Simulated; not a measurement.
# Electron bands of TiGe₂N₄ bilayer

TiGe₂N₄ bilayer, with a = 3.004 Å in the plane. These bands were computed with LDA (a plane-wave cutoff of 420 eV and 18 × 18 × 1 k-points). Zero is the top of the valence band.

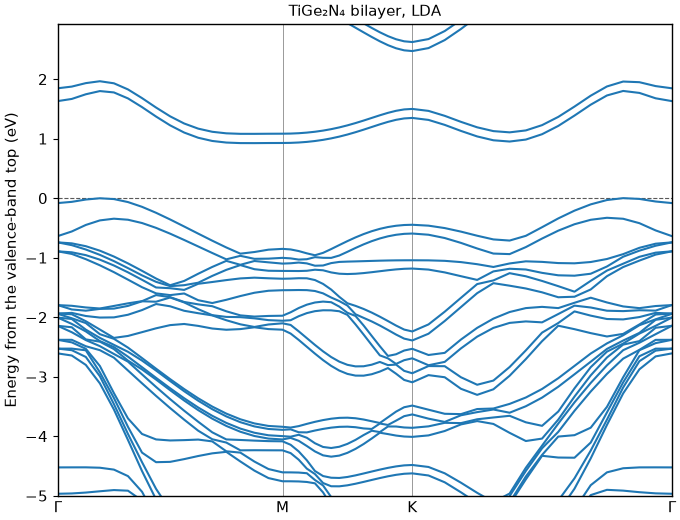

## Questions

1. Where on the path is the highest filled state?
2. Where is the bottom of the conduction band?
3. Is the gap on this path direct, and how large is it?

## Answers

1. Between Γ and K (about 19 % of the way from Γ). Another maximum, between Γ and M (about 19 % of the way from Γ), lies only 2 meV lower.
2. Between M and Γ (about 13 % of the way from M).
3. Indirect, 0.92 eV; the smallest vertical gap is 1.55 eV.

Gaps from LDA tend to fall short of measured ones, often by a third or more. The run leaves out spin–orbit coupling, which splits some of these bands by up to a few tenths of an eV.

Cost of the run (SCF, bands and DOS, LDA, TiGe2N4, 14 atoms, k-mesh 18×18×1, cutoff 420 eV): 63 s of wall time on 4 threads of Intel Xeon Platinum 8488C (Sapphire Rapids), shared host.
